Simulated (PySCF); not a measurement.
## Electronic structure of C₃H₈AlFN₂ in real space

The calculation's input:

```
{"job": {"kind": "uv", "xc": "PBE0", "basis": "def2-SVPD", "nstates": 8, "ntriplets": 3}, "charge": 0, "multiplicity": 1}
C     -1.007668    -1.669153    -0.771711
Al    -0.308520    -0.482071     0.656166
N     -0.991239     1.398436     0.080677
F     -0.927473    -0.382073     2.195868
C      1.718933    -0.148681     0.607262
C      1.882545     0.927464    -0.296099
N      1.888325     1.823594    -1.020273
H     -0.580009    -1.414786    -1.744819
H     -0.756184    -2.718599    -0.598051
H     -2.094267    -1.641278    -0.889039
H     -1.097297     1.992903     0.900824
H     -0.273378     1.816427    -0.516175
H     -1.873024     1.402620    -0.425513
H      2.156063     0.123482     1.573231
H      2.258778    -1.020295     0.225737
```

Command:

```sh
OMP_NUM_THREADS=1 python probes_run.py task.json out
```

Geometry: GFN2-xTB.

All numbers below come from PBE0/def2-SVPD, SCF density, gas phase (PySCF 2.14.0).

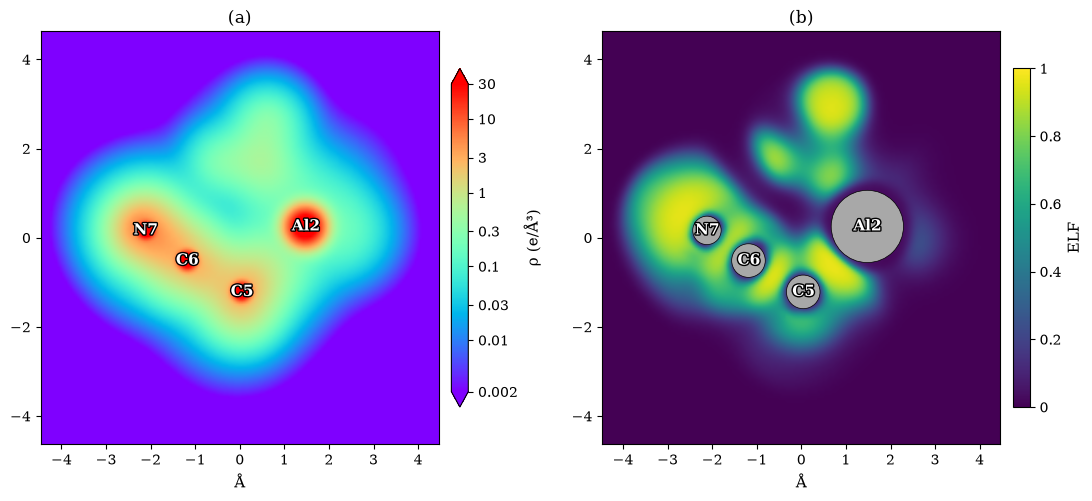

Figure 1. (a) total electron density; (b) electron localisation function on the plane of atoms Al2, C5 and C6. Grey discs cover the atomic cores in the ELF map.

**Describe what can be read from this map.**

Atoms in the plane: Al, C and N. C–N (1.15 Å): ρ at the midpoint is about 3.5 e/Å³; the ELF peaks at about 0.85 between the atoms (a short, multiple covalent bond). C–C (1.41 Å): ρ is about 1.9 e/Å³ halfway; the ELF peaks at about 0.95 between the atoms, as expected for localised, covalent bonding. C–Al (2.06 Å): ρ at the midpoint is about 0.61 e/Å³; the ELF peaks at about 0.95 between the atoms (a polar covalent bond). The ELF also peaks beside N7, away from the bonds: lone-pair regions.

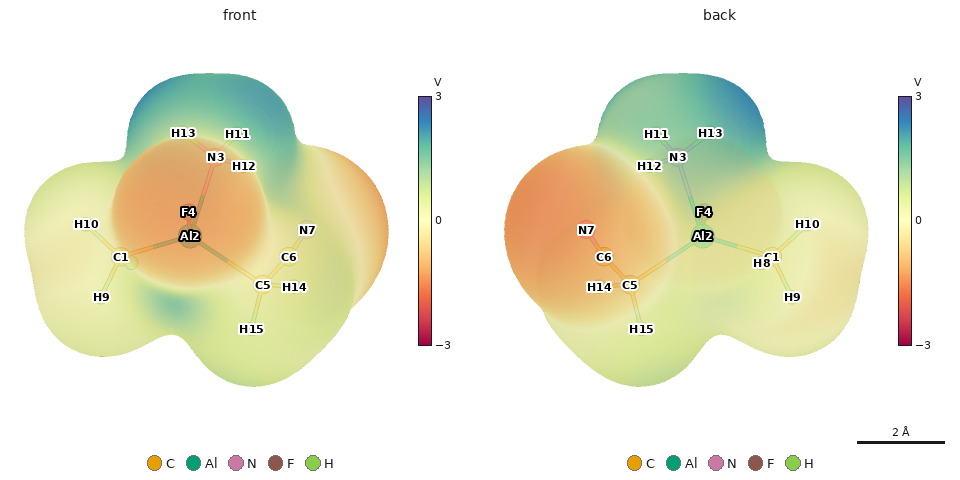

Figure 2. The molecular electrostatic potential painted on the density surface at 0.001 e/bohr³, seen from the front and from behind; the colour scale runs from red (negative) to blue (positive).

**Which sites attract a positive test charge, and which a negative one?**

A positive charge is drawn to the negative regions and a negative charge to the positive ones. The most negative region (about −1.5 V) lies over N7, the most positive (about +2.3 V) over H13. N7 is a likely acceptor of a hydrogen bond.

The TDDFT PBE0/def2-SVPD run behind this (15 atoms in its input) took 1.8 min (wall time) on one thread of Intel Xeon at 2.5 GHz, with a peak memory of 0.88 GiB. The host was shared with other jobs, which can slow a run.
